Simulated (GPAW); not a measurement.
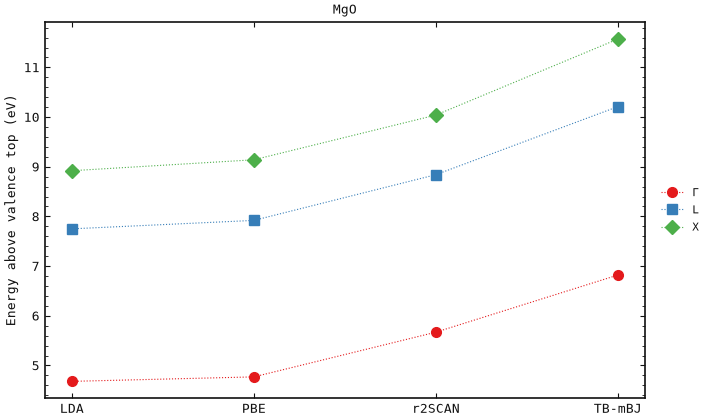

Lowest conduction level at each named k point, counted from the valence-band top at Γ, by several methods on one cell of rocksalt MgO, space group Fm-3m (No. 225), 2 atoms in the primitive cell; cubic a = 4.211 Å. All runs are without spin-orbit coupling and carry no moments.

Does r2SCAN shift these levels rigidly from PBE?

Answer. The shifts are +0.90 eV at Γ, +0.92 eV at L and +0.90 eV at X, and at points that aren't plotted +0.97 eV (K) and +1.05 eV (W): over the named points that both runs hold, a spread of 0.15 eV on a mean of 0.95 eV, so one shift describes them only roughly.

How do the methods rank at Γ?

Answer. From low to high: LDA 4.68, PBE 4.77, r2SCAN 5.67, TB-mBJ 6.82 eV.

Do the methods agree on which of these conduction levels is lowest?

Answer. Yes: all put it at Γ.

| method | program | Γ (eV) | L (eV) | X (eV) |
| --- | --- | --- | --- | --- |
| LDA | GPAW | 4.68 | 7.75 | 8.92 |
| PBE | GPAW | 4.77 | 7.92 | 9.14 |
| r2SCAN | GPAW | 5.67 | 8.84 | 10.04 |
| TB-mBJ | GPAW | 6.82 | 10.21 | 11.57 |

Settings. LDA: the program's PAW data sets (release 1.2.1) made for this functional, 8×8×8 k mesh, 600 eV cutoff, Fermi-Dirac smearing of 0.05 eV (GPAW 26.7.0). PBE: GPAW PAW data sets (gpaw-data 1.2.1), 8×8×8 k mesh in the self-consistent step, 600 eV cutoff, Fermi-Dirac smearing of 0.05 eV (GPAW 26.7.0). r2SCAN: GPAW PAW data sets (gpaw-data 1.2.1), 8×8×8 k mesh, 600 eV cutoff, Fermi-Dirac smearing of 0.05 eV (GPAW). TB-mBJ: GPAW PAW data sets for LDA (gpaw-data 1.2.1), 8×8×8 k mesh, 600 eV cutoff, Fermi-Dirac smearing of 0.05 eV (GPAW).

LDA, GGA and most meta-GGA functionals understate gaps. r2SCAN and TB-mBJ: the PAW data sets were made with another functional. TB-mBJ: this is a model potential built to give gaps, with no total energy.

Run times: 4 timed runs behind this (inputs of 2 atoms) needed 18 to 60 s of wall time each, on one thread of Arm Neoverse V1 or Intel Xeon Platinum 8375C (Ice Lake). Of these: LDA band structure, 21 s; TB-mBJ single point, 36 s; r2SCAN band structure, 60 s. This isn't a like-for-like benchmark. The hosts were shared, so the times are rough.
